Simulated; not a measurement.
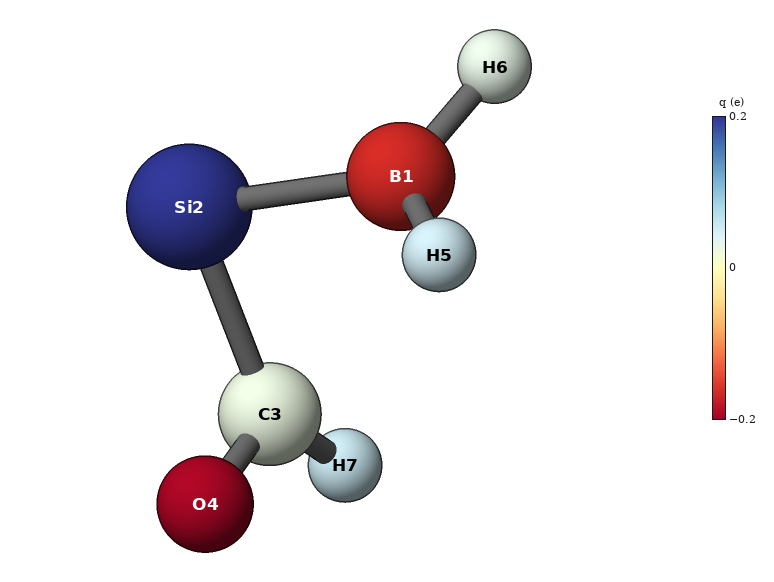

Atoms are coloured by their Mulliken charges. Computed geometry: PBE-D4/def2-SVP optimisation. No frequency run is at hand to confirm it as a minimum. Level of theory: RKS PBE-D4/def2-SVP.

Give the Mulliken charges atom by atom.

| atom | value (e) |
| --- | --- |
| B1 | −0.16 |
| Si2 | 0.20 |
| C3 | 0.02 |
| O4 | −0.19 |
| H5 | 0.05 |
| H6 | 0.03 |
| H7 | 0.06 |

Mulliken values depend strongly on the basis set and can even reverse the polarity of a bond.

Time and hardware: the run behind this (7 atoms in its input) needed 22 s of wall time on 2 threads of Arm Neoverse V1. The host was shared, and the program was a development build.
